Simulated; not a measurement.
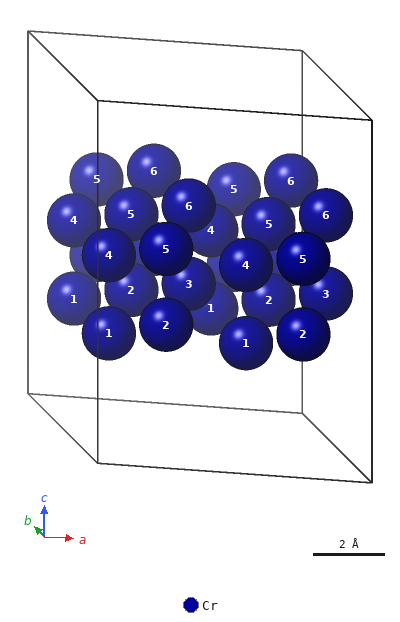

The input geometry (spheres-only view of the 2 × 2 repeat of the cell, with the vacuum cut short, seen slightly off an axis; atoms are numbered from 1 in the order of the input).

# Geometry relaxation of Cr

- system: Cr (slab, 6 atoms in the cell)
- method: DFT, PBE, all-electron LAPW, scalar-relativistic

The run did not end well. It belongs to a series of runs on one base structure; here: atoms relaxed, LAPW. Figures and captions count atoms from 1; the log counts them from 0 in places.

## Input file
```yaml
crystal:
  lattice:
    - [4.0283716216, 0.0, 0.0]
    - [-2.0141858108, 3.4886721602, 0.0]
    - [0.0, 0.0, 20.1114]
  atoms:
    - { symbol: Cr, position: [0.1666666667, 0.3333333333, 0.4109006448], spin: 2.0 }
    - { symbol: Cr, position: [0.5, 1.0, 0.4450924763], spin: 2.0 }
    - { symbol: Cr, position: [0.8333333333, 0.6666666667, 0.4756375732], spin: 2.0 }
    - { symbol: Cr, position: [0.1666666667, 0.3333333333, 0.5243635853], spin: 2.0 }
    - { symbol: Cr, position: [0.5, 1.0, 0.554907469], spin: 2.0 }
    - { symbol: Cr, position: [0.8333333333, 0.6666666667, 0.5890982509], spin: 2.0 }
magnetization:
  spin_polarized: true
kpoints:
  mp_grid: { grid: [10, 10, 1] }
scf:
  occupations: { method: fermi_dirac, width: 0.08 }
hamiltonian:
  xc: pbe
  pseudopotentials: { kind: all_electron, lapw: { basis_error: 0.001 } }
output:
  forces: true
  stress: true
  eigenvalues: true
relax:
  f_tol: 0.01
  max_steps: 12
efield:
  axis: 3
  amplitude: 0
  dipole_correction: true
```

Machine: 3 threads of Arm Neoverse V1, 24 GiB of memory available, shared host.

Command:
```bash
dft run input.yaml --threads 3 --pin off --max-ram 9216MiB --backend cpu --events-out ev --progress --plain --runs-dir out
```

## Log
```
The last accepted step is kept in [file] (removed where the run ends without a failure and the disk answers)
LAPW: plane waves up to 10.444 Å⁻¹, error target 1.0e-3 eV per atom; small_component_spin mean_spin; Cr in spheres of 1.071 Å, 20 of its electrons in bands, Dirac shells [] (how accurate: hamiltonian.pseudopotentials.lapw.basis_error, Limitations)
Engine: dft, aarch64-unknown-linux-gnu
Pseudopotentials: kind: all_electron
Pseudopotential: Cr, LAPW, valence charge 20, lapw/all_electron/scalar/gaussian/Cr, Koelling and Harmon's equation, gaussian nucleus
Functional definition: PBE
  parameter kappa = 0.804
  parameter beta = 0.06672455060314922
  exchange = pbe_x(kappa = kappa, mu = beta*pi^2/3)
  correlation = pbe_c(beta = beta)
Crystal: 6 atoms, lattice volume = 282.639 Å³
Basis set: ecut = 415.58995988943707 eV, 5467 PW (Γ), exchange–correlation at level 2
Bands: 80, of which v1, the nominal top of the filled ones, is band 60 counted from 1 (59 counted from 0)
Symmetry: 6 space group operations
k-points: 14 of 100 (time reversal used)
Non-local potential: Cr, projectors of the file, none
Initial density: superposition of atomic densities (neutral atoms: chi_scale 0, normalization atom)
Starting moments: Σ|m| = 12 μB on 6 of 6 sites
Initial wavefunctions: plane waves of lowest kinetic energy (no species holds an atomic orbital)
Functional: x = pbe(κ = 0.804, μ = 0.2195149727645171), c = pbe(β = 0.06672455060314922)
iter 1 solved again at ethr=2.30e-2 eV; its pass at ethr=1.00e-1 eV (dr2=2.76e1 eV) is discarded
SCF iter   1: F=—  HF=-171566.453005 eV  |F-HF|=—  |Δ(HF+E_count)|=         —  Δρ=3.56e-2 (↑3.56e-2 ↓3.05e-2)  dr2=2.78e1  dr2_m=1.08e0  M=7.326 μB ∫|m|=7.327 μB  β_m=0.77  ethr=2.30e-2  p=0.000 e·Å  D=4.95e-11 V/Å  ΔV_dip=-0.00 eV  dr2_dipole=7.22e-9  V_vac-E_F(+/−)=7.61/7.61 eV  ⟨swp⟩=2.0  Hψ=13939  notcnv=0
Mixer restart at iter 1: flushing history
efield: sawtooth ramp at fractional position 0.9500 (placed from the atoms, in the widest stretch of the axis that holds none; the zero of the levels goes with the place), width 0.1000; the density the first Hamiltonian is built on has a dipole p = 0.000 e·Å; the dipole correction subtracts the counter field D = 2.21e-10 V/Å, which shifts the + side's vacuum level by -0.00 eV against the − side's; the planar-averaged density in the ramp window peaks in size at 1.3e-6 e/Å³
preconditioner: auto → LDOS  [metal: Δε(μ)=0.007 eV  Ē_g=5.299 eV  σ=0.080 eV  W_gap=0.02  n_scr=68 (ndim 8)  ℏωp=13.3 eV  f_vac=0.666  D(μ)=10.48/eV (n_scr^D=82)]
spin=Collinear: LDOS preconditioning applied to the charge; magnetization (m = ρ↑ − ρ↓) channel mixes plain (no charge-response kernel on spin).
SCF iter   2: F=—  HF=-171566.076546 eV  |F-HF|=—  |Δ(HF+E_count)|=   3.76e-1  Δρ=2.67e-2 (↑2.67e-2 ↓2.11e-2)  dr2=1.32e1  dr2_m=4.53e-1  M=5.495 μB ∫|m|=5.527 μB  β_m=0.60  ethr=2.30e-2  p=0.000 e·Å  D=5.93e-7 V/Å  ΔV_dip=-0.00 eV  dr2_dipole=5.42e-9  V_vac-E_F(+/−)=6.31/6.31 eV  ⟨swp⟩=2.2  Hψ=6447  notcnv=0
density mixer auto → msr1: a metal under ldos (density of states about μ 3.22 of a free-electron gas's, 68 screened modes)
iter 3 solved again at ethr=6.89e-4 eV; its pass at ethr=1.10e-2 eV (dr2=8.26e-1 eV) is discarded
SCF iter   3: F=—  HF=-171568.045242 eV  |F-HF|=—  |Δ(HF+E_count)|=    1.97e0  Δρ=9.23e-3 (↑9.23e-3 ↓7.47e-3)  dr2=8.33e-1  dr2_m=3.86e-2  M=1.658 μB ∫|m|=2.110 μB  β_m=0.76  ethr=6.89e-4  p=-0.000 e·Å  D=-7.30e-7 V/Å  ΔV_dip=0.00 eV  dr2_dipole=9.59e-10  V_vac-E_F(+/−)=3.45/3.45 eV  ⟨swp⟩=2.0  Hψ=11591  notcnv=0
SCF iter   4: F=—  HF=-171568.458974 eV  |F-HF|=—  |Δ(HF+E_count)|=         —  Δρ=5.17e-3 (↑5.17e-3 ↓3.88e-3)  dr2=2.89e-1  dr2_m=1.20e-2  M=1.376 μB ∫|m|=1.770 μB  β_m=0.88  ethr=6.89e-4  p=-0.000 e·Å  D=-1.04e-6 V/Å  ΔV_dip=0.00 eV  dr2_dipole=3.00e-10  V_vac-E_F(+/−)=3.56/3.56 eV  ⟨swp⟩=2.1  Hψ=6938  notcnv=0
the basis was enlarged: its passes take 3.0 MiB over the memory plan, 3 of 3 planned eigensolver slots
SCF iter   5: F=—  HF=-171568.618507 eV  |F-HF|=—  |Δ(HF+E_count)|=         —  Δρ=2.26e-3 (↑2.26e-3 ↓1.76e-3)  dr2=8.23e-2  dr2_m=3.15e-3  M=0.831 μB ∫|m|=1.509 μB  β_m=0.88  ethr=2.40e-4  p=-0.000 e·Å  D=-1.66e-6 V/Å  ΔV_dip=0.00 eV  dr2_dipole=6.99e-11  V_vac-E_F(+/−)=3.71/3.71 eV  ⟨swp⟩=2.6  Hψ=7016  notcnv=0
SCF iter   6: F=—  HF=-171568.623739 eV  |F-HF|=—  |Δ(HF+E_count)|=   5.23e-3  Δρ=1.35e-3 (↑1.35e-3 ↓1.08e-3)  dr2=3.34e-2  dr2_m=3.62e-4  M=0.732 μB ∫|m|=1.462 μB  β_m=0.94  ethr=6.86e-5  p=-0.000 e·Å  D=-1.71e-6 V/Å  ΔV_dip=0.00 eV  dr2_dipole=7.25e-11  V_vac-E_F(+/−)=3.89/3.89 eV  ⟨swp⟩=2.0  Hψ=6473  notcnv=0
SCF iter   7: F=—  HF=-171568.629902 eV  |F-HF|=—  |Δ(HF+E_count)|=   6.16e-3  Δρ=7.74e-4 (↑7.74e-4 ↓4.25e-4)  dr2=8.70e-3  dr2_m=1.24e-4  M=0.636 μB ∫|m|=1.397 μB  β_m=0.97  ethr=2.78e-5  p=-0.000 e·Å  D=-2.01e-6 V/Å  ΔV_dip=0.00 eV  dr2_dipole=2.89e-11  V_vac-E_F(+/−)=4.03/4.03 eV  ⟨swp⟩=2.0  Hψ=6527  notcnv=0
SCF iter   8: F=—  HF=-171568.632500 eV  |F-HF|=—  |Δ(HF+E_count)|=   2.60e-3  Δρ=4.33e-4 (↑4.32e-4 ↓4.33e-4)  dr2=1.87e-3  dr2_m=4.28e-4  M=0.532 μB ∫|m|=1.262 μB  β_m=0.98  ethr=7.25e-6  p=-0.000 e·Å  D=-2.51e-6 V/Å  ΔV_dip=0.00 eV  dr2_dipole=6.47e-11  V_vac-E_F(+/−)=4.13/4.13 eV  ⟨swp⟩=3.0  Hψ=7078  notcnv=0
SCF iter   9: F=—  HF=-171568.632303 eV  |F-HF|=—  |Δ(HF+E_count)|=   1.98e-4  Δρ=2.79e-4 (↑2.26e-4 ↓2.79e-4)  dr2=1.16e-4  dr2_m=1.52e-4  M=0.517 μB ∫|m|=1.186 μB  β_m=0.45  ethr=1.56e-6  p=-0.000 e·Å  D=-2.62e-6 V/Å  ΔV_dip=0.00 eV  dr2_dipole=1.69e-10  V_vac-E_F(+/−)=4.09/4.09 eV  ⟨swp⟩=3.0  Hψ=6700  notcnv=0
SCF iter  10: F=—  HF=-171568.632341 eV  |F-HF|=—  |Δ(HF+E_count)|=   3.80e-5  Δρ=1.67e-4 (↑1.14e-4 ↓1.67e-4)  dr2=1.27e-4  dr2_m=4.59e-5  M=0.504 μB ∫|m|=1.101 μB  β_m=0.77  ethr=9.63e-8  p=-0.000 e·Å  D=-2.44e-6 V/Å  ΔV_dip=0.00 eV  dr2_dipole=2.03e-10  V_vac-E_F(+/−)=4.07/4.07 eV  ⟨swp⟩=3.0  Hψ=7060  notcnv=0
SCF iter  11: F=—  HF=-171568.632363 eV  |F-HF|=—  |Δ(HF+E_count)|=   2.26e-5  Δρ=1.47e-4 (↑7.59e-5 ↓1.47e-4)  dr2=4.86e-5  dr2_m=2.92e-5  M=0.480 μB ∫|m|=1.054 μB  β_m=0.74  ethr=9.63e-8  p=-0.000 e·Å  D=-2.02e-6 V/Å  ΔV_dip=0.00 eV  dr2_dipole=9.38e-11  V_vac-E_F(+/−)=4.08/4.08 eV  ⟨swp⟩=3.0  Hψ=6699  notcnv=0
SCF iter  12: F=—  HF=-171568.632445 eV  |F-HF|=—  |Δ(HF+E_count)|=   8.16e-5  Δρ=8.59e-5 (↑7.11e-5 ↓8.59e-5)  dr2=1.62e-5  dr2_m=1.35e-5  M=0.438 μB ∫|m|=0.954 μB  β_m=0.42  ethr=4.05e-8  p=-0.000 e·Å  D=-1.25e-6 V/Å  ΔV_dip=0.00 eV  dr2_dipole=6.71e-10  V_vac-E_F(+/−)=4.08/4.08 eV  ⟨swp⟩=3.0  Hψ=7060  notcnv=0
SCF iter  13: F=—  HF=-171568.632478 eV  |F-HF|=—  |Δ(HF+E_count)|=   3.29e-5  Δρ=7.02e-5 (↑5.42e-5 ↓7.02e-5)  dr2=1.89e-5  dr2_m=6.76e-6  M=0.404 μB ∫|m|=0.874 μB  β_m=0.38  ethr=1.35e-8  p=-0.000 e·Å  D=-6.76e-7 V/Å  ΔV_dip=0.00 eV  dr2_dipole=8.33e-10  V_vac-E_F(+/−)=4.08/4.08 eV  ⟨swp⟩=3.0  Hψ=7058  notcnv=0
SCF iter  14: F=—  HF=-171568.632529 eV  |F-HF|=—  |Δ(HF+E_count)|=   5.10e-5  Δρ=5.31e-5 (↑4.88e-5 ↓5.31e-5)  dr2=1.47e-5  dr2_m=4.19e-6  M=0.353 μB ∫|m|=0.763 μB  β_m=0.94  ethr=1.35e-8  p=0.000 e·Å  D=2.14e-7 V/Å  ΔV_dip=-0.00 eV  dr2_dipole=1.43e-8  V_vac-E_F(+/−)=4.08/4.08 eV  ⟨swp⟩=3.1  Hψ=7069  notcnv=0
SCF iter  15: F=-171568.632572 eV  HF=-171568.632579 eV  |F-HF|=7.06e-6  |Δ(HF+E_count)|=   5.02e-5  Δρ=6.22e-5 (↑5.75e-5 ↓6.22e-5)  dr2=3.59e-6  dr2_m=8.94e-6  M=0.302 μB ∫|m|=0.658 μB  β_m=0.97  ethr=1.22e-8  p=0.000 e·Å  D=1.33e-6 V/Å  ΔV_dip=-0.00 eV  dr2_dipole=2.52e-9  V_vac-E_F(+/−)=4.09/4.09 eV  ⟨swp⟩=3.3  Hψ=7215  notcnv=0
SCF iter  16: F=-171568.632595 eV  HF=-171568.632603 eV  |F-HF|=8.92e-6  |Δ(HF+E_count)|=   2.45e-5  Δρ=8.54e-5 (↑8.22e-5 ↓8.54e-5)  dr2=3.64e-6  dr2_m=1.79e-5  M=0.248 μB ∫|m|=0.542 μB  β_m=0.98  ethr=2.99e-9  p=0.000 e·Å  D=2.77e-6 V/Å  ΔV_dip=-0.00 eV  dr2_dipole=4.39e-9  V_vac-E_F(+/−)=4.09/4.09 eV  ⟨swp⟩=4.0  Hψ=7917  notcnv=0
SCF iter  17: F=-171568.632614 eV  HF=-171568.632628 eV  |F-HF|=1.38e-5  |Δ(HF+E_count)|=   2.47e-5  Δρ=1.23e-4 (↑1.22e-4 ↓1.23e-4)  dr2=2.08e-6  dr2_m=3.87e-5  M=0.220 μB ∫|m|=0.488 μB  β_m=0.51  ethr=2.99e-9  p=0.000 e·Å  D=4.40e-6 V/Å  ΔV_dip=-0.00 eV  dr2_dipole=4.72e-9  V_vac-E_F(+/−)=4.09/4.09 eV  ⟨swp⟩=3.4  Hψ=7157  notcnv=0
SCF iter  18: F=-171568.632655 eV  HF=-171568.632688 eV  |F-HF|=3.33e-5  |Δ(HF+E_count)|=   6.01e-5  Δρ=1.91e-4 (↑1.91e-4 ↓1.91e-4)  dr2=3.97e-6  dr2_m=9.43e-5  M=0.154 μB ∫|m|=0.358 μB  β_m=1.00  ethr=1.74e-9  p=0.000 e·Å  D=6.34e-6 V/Å  ΔV_dip=-0.00 eV  dr2_dipole=3.41e-10  V_vac-E_F(+/−)=4.09/4.09 eV  ⟨swp⟩=4.0  Hψ=8268  notcnv=0
SCF iter  19: F=-171568.632959 eV  HF=-171568.633148 eV  |F-HF|=1.89e-4  |Δ(HF+E_count)|=   4.59e-4  Δρ=4.55e-4 (↑4.55e-4 ↓4.54e-4)  dr2=2.83e-6  dr2_m=5.34e-4  M=0.096 μB ∫|m|=0.363 μB  β_m=0.89  ethr=1.74e-9  p=0.000 e·Å  D=6.80e-6 V/Å  ΔV_dip=-0.00 eV  dr2_dipole=3.25e-11  V_vac-E_F(+/−)=4.09/4.09 eV  ⟨swp⟩=4.0  Hψ=8324  notcnv=0
SCF iter  20: F=-171568.634843 eV  HF=-171568.635940 eV  |F-HF|=1.10e-3  |Δ(HF+E_count)|=   2.79e-3  Δρ=1.11e-3 (↑1.11e-3 ↓1.11e-3)  dr2=4.24e-6  dr2_m=3.18e-3  M=0.030 μB ∫|m|=0.868 μB  β_m=0.74  ethr=1.74e-9  p=0.000 e·Å  D=7.99e-6 V/Å  ΔV_dip=-0.00 eV  dr2_dipole=2.25e-9  V_vac-E_F(+/−)=4.08/4.08 eV  ⟨swp⟩=4.0  Hψ=8322  notcnv=0
SCF iter  21: F=-171568.642995 eV  HF=-171568.647667 eV  |F-HF|=4.67e-3  |Δ(HF+E_count)|=   1.17e-2  Δρ=2.29e-3 (↑2.27e-3 ↓2.29e-3)  dr2=8.43e-5  dr2_m=1.35e-2  M=-0.071 μB ∫|m|=1.903 μB  β_m=0.71  ethr=1.74e-9  p=0.000 e·Å  D=1.29e-5 V/Å  ΔV_dip=-0.00 eV  dr2_dipole=2.40e-6  V_vac-E_F(+/−)=4.08/4.08 eV  ⟨swp⟩=4.9  Hψ=8873  notcnv=0
SCF iter  22: F=-171568.669796 eV  HF=-171568.681719 eV  |F-HF|=1.19e-2  |Δ(HF+E_count)|=   3.41e-2  Δρ=3.63e-3 (↑3.63e-3 ↓3.62e-3)  dr2=7.88e-4  dr2_m=3.39e-2  M=0.045 μB ∫|m|=3.832 μB  β_m=0.94  ethr=1.74e-9  p=-0.000 e·Å  D=-1.55e-6 V/Å  ΔV_dip=0.00 eV  dr2_dipole=3.93e-10  V_vac-E_F(+/−)=4.07/4.07 eV  ⟨swp⟩=5.0  Hψ=9881  notcnv=0
SCF iter  23: F=-171568.695000 eV  HF=-171568.714651 eV  |F-HF|=1.97e-2  |Δ(HF+E_count)|=   3.29e-2  Δρ=3.24e-3 (↑3.24e-3 ↓2.78e-3)  dr2=1.19e-2  dr2_m=2.04e-2  M=-0.155 μB ∫|m|=6.782 μB  β_m=1.00  ethr=1.74e-9  p=0.000 e·Å  D=1.44e-5 V/Å  ΔV_dip=-0.00 eV  dr2_dipole=1.23e-4  V_vac-E_F(+/−)=4.06/4.06 eV  ⟨swp⟩=5.3  Hψ=10070  notcnv=0
SCF iter  24: F=-171568.648235 eV  HF=-171568.738774 eV  |F-HF|=9.05e-2  |Δ(HF+E_count)|=   2.41e-2  Δρ=6.89e-3 (↑6.89e-3 ↓6.18e-3)  dr2=2.78e-2  dr2_m=1.03e-1  M=-0.115 μB ∫|m|=9.027 μB  β_m=1.00  ethr=1.74e-9  p=0.001 e·Å  D=3.37e-4 V/Å  ΔV_dip=-0.01 eV  dr2_dipole=5.73e-6  V_vac-E_F(+/−)=4.01/4.02 eV  ⟨swp⟩=5.2  Hψ=10039  notcnv=0  recentre
SCF iter  25: F=-171568.677634 eV  HF=-171568.692576 eV  |F-HF|=1.49e-2  |Δ(HF+E_count)|=   4.62e-2  Δρ=3.66e-3 (↑3.66e-3 ↓3.66e-3)  dr2=7.30e-4  dr2_m=3.46e-2  M=0.071 μB ∫|m|=4.346 μB  β_m=1.00  ethr=1.74e-9  p=0.001 e·Å  D=4.65e-4 V/Å  ΔV_dip=-0.01 eV  dr2_dipole=5.15e-5  V_vac-E_F(+/−)=4.07/4.08 eV  ⟨swp⟩=5.9  Hψ=10188  notcnv=0  recentre
SCF iter  26: F=-171568.707433 eV  HF=-171568.718706 eV  |F-HF|=1.13e-2  |Δ(HF+E_count)|=   2.61e-2  Δρ=3.05e-3 (↑3.03e-3 ↓3.05e-3)  dr2=2.46e-4  dr2_m=2.39e-2  M=0.091 μB ∫|m|=6.317 μB  β_m=0.72  ethr=1.74e-9  p=0.001 e·Å  D=6.84e-4 V/Å  ΔV_dip=-0.01 eV  dr2_dipole=1.12e-5  V_vac-E_F(+/−)=4.02/4.04 eV  ⟨swp⟩=5.0  Hψ=9875  notcnv=0
SCF iter  27: F=-171568.706415 eV  HF=-171568.725070 eV  |F-HF|=1.87e-2  |Δ(HF+E_count)|=   6.36e-3  Δρ=4.41e-3 (↑4.41e-3 ↓4.33e-3)  dr2=7.87e-4  dr2_m=4.94e-2  M=0.039 μB ∫|m|=9.048 μB  β_m=0.87  ethr=1.74e-9  p=0.002 e·Å  D=1.16e-3 V/Å  ΔV_dip=-0.02 eV  dr2_dipole=2.08e-4  V_vac-E_F(+/−)=3.96/3.98 eV  ⟨swp⟩=5.6  Hψ=10118  notcnv=0  recentre
SCF iter  28: F=-171568.715766 eV  HF=-171568.718923 eV  |F-HF|=3.16e-3  |Δ(HF+E_count)|=   6.15e-3  Δρ=1.80e-3 (↑1.77e-3 ↓1.80e-3)  dr2=1.77e-4  dr2_m=8.22e-3  M=0.019 μB ∫|m|=6.919 μB  β_m=0.85  ethr=1.74e-9  p=0.000 e·Å  D=3.20e-4 V/Å  ΔV_dip=-0.01 eV  dr2_dipole=9.37e-6  V_vac-E_F(+/−)=4.02/4.03 eV  ⟨swp⟩=5.1  Hψ=9991  notcnv=0
SCF iter  29: F=-171568.716437 eV  HF=-171568.720053 eV  |F-HF|=3.62e-3  |Δ(HF+E_count)|=   1.13e-3  Δρ=1.79e-3 (↑1.79e-3 ↓1.69e-3)  dr2=5.76e-4  dr2_m=7.80e-3  M=-0.015 μB ∫|m|=8.357 μB  β_m=0.80  ethr=1.74e-9  p=0.000 e·Å  D=1.87e-4 V/Å  ΔV_dip=-0.00 eV  dr2_dipole=1.50e-4  V_vac-E_F(+/−)=3.98/3.98 eV  ⟨swp⟩=5.0  Hψ=9920  notcnv=0
SCF iter  30: F=-171568.719166 eV  HF=-171568.719518 eV  |F-HF|=3.52e-4  |Δ(HF+E_count)|=   5.35e-4  Δρ=4.72e-4 (↑4.72e-4 ↓4.10e-4)  dr2=1.21e-4  dr2_m=4.98e-4  M=-0.004 μB ∫|m|=7.928 μB  β_m=0.74  ethr=1.74e-9  p=0.000 e·Å  D=6.68e-5 V/Å  ΔV_dip=-0.00 eV  dr2_dipole=2.08e-5  V_vac-E_F(+/−)=3.99/3.99 eV  ⟨swp⟩=4.8  Hψ=8481  notcnv=0
SCF iter  31: F=-171568.719377 eV  HF=-171568.719519 eV  |F-HF|=1.42e-4  |Δ(HF+E_count)|=   1.17e-6  Δρ=2.44e-4 (↑2.44e-4 ↓2.01e-4)  dr2=8.25e-5  dr2_m=1.27e-4  M=-0.002 μB ∫|m|=7.842 μB  β_m=0.63  ethr=1.74e-9  p=0.000 e·Å  D=4.51e-5 V/Å  ΔV_dip=-0.00 eV  dr2_dipole=2.07e-5  V_vac-E_F(+/−)=3.99/3.99 eV  ⟨swp⟩=4.1  Hψ=8052  notcnv=0
SCF iter  32: F=-171568.719465 eV  HF=-171568.719519 eV  |F-HF|=5.37e-5  |Δ(HF+E_count)|=   5.71e-7  Δρ=1.58e-4 (↑1.58e-4 ↓1.28e-4)  dr2=2.96e-5  dr2_m=5.24e-5  M=-0.002 μB ∫|m|=7.812 μB  β_m=0.66  ethr=1.74e-9  p=-0.000 e·Å  D=-8.39e-6 V/Å  ΔV_dip=0.00 eV  dr2_dipole=6.71e-6  V_vac-E_F(+/−)=3.99/3.99 eV  ⟨swp⟩=3.1  Hψ=7046  notcnv=0
SCF iter  33: F=-171568.719514 eV  HF=-171568.719519 eV  |F-HF|=4.56e-6  |Δ(HF+E_count)|=   3.15e-7  Δρ=1.21e-5 (↑1.15e-5 ↓1.21e-5)  dr2=4.56e-6  dr2_m=1.92e-7  M=-0.001 μB ∫|m|=7.756 μB  β_m=0.70  ethr=1.74e-9  p=-0.000 e·Å  D=-2.49e-5 V/Å  ΔV_dip=0.00 eV  dr2_dipole=9.82e-7  V_vac-E_F(+/−)=3.99/3.99 eV  ⟨swp⟩=4.0  Hψ=7446  notcnv=0
SCF iter  34: F=-171568.719519 eV  HF=-171568.719520 eV  |F-HF|=1.02e-6  |Δ(HF+E_count)|=   5.18e-7  Δρ=1.31e-5 (↑7.23e-6 ↓1.31e-5)  dr2=1.02e-6  dr2_m=2.22e-7  M=-0.000 μB ∫|m|=7.752 μB  β_m=0.85  ethr=1.74e-9  p=-0.000 e·Å  D=-1.78e-5 V/Å  ΔV_dip=0.00 eV  dr2_dipole=1.58e-7  V_vac-E_F(+/−)=3.99/3.99 eV  ⟨swp⟩=2.5  Hψ=6487  notcnv=0
SCF iter  35: F=-171568.719520 eV  HF=-171568.719520 eV  |F-HF|=1.12e-7  |Δ(HF+E_count)|=   1.91e-7  Δρ=4.58e-6 (↑4.57e-6 ↓4.58e-6)  dr2=1.83e-7  dr2_m=3.95e-8  M=-0.000 μB ∫|m|=7.757 μB  β_m=0.92  ethr=8.47e-10  p=-0.000 e·Å  D=-1.01e-5 V/Å  ΔV_dip=0.00 eV  dr2_dipole=1.38e-8  V_vac-E_F(+/−)=3.99/3.99 eV  ⟨swp⟩=3.0  Hψ=6713  notcnv=0
```

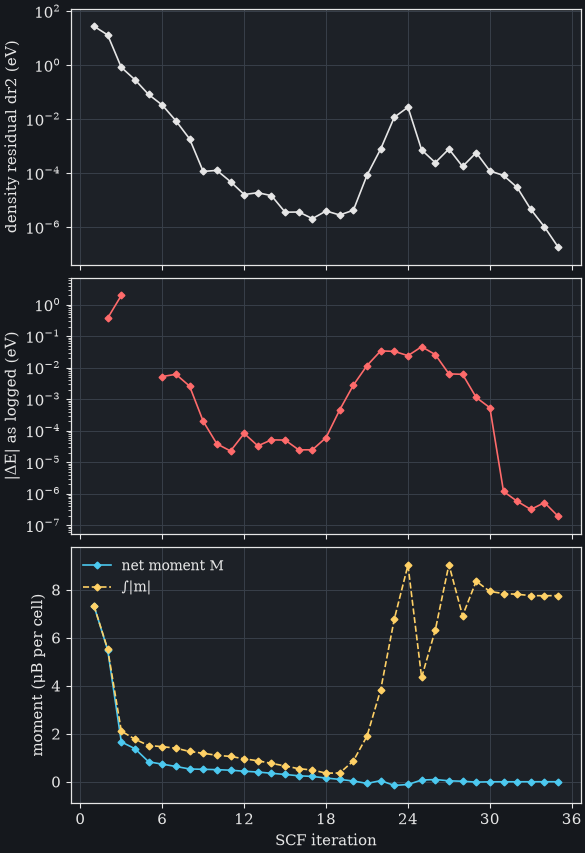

Convergence of the self-consistent field: density residual dr2, size of the energy change and magnetic moment against the SCF iteration. The run ended after 35 iterations. The net moment goes from 7.3 to 0.0 μB per cell.

## What the run reported

| quantity | value |
| --- | --- |
| outcome | stopped at the time limit |
| wall time | 15 min (CPU time 44 min) |
| peak memory | 1.6 GiB |

## What went wrong

The run was cut off by its time limit, so the output is incomplete.
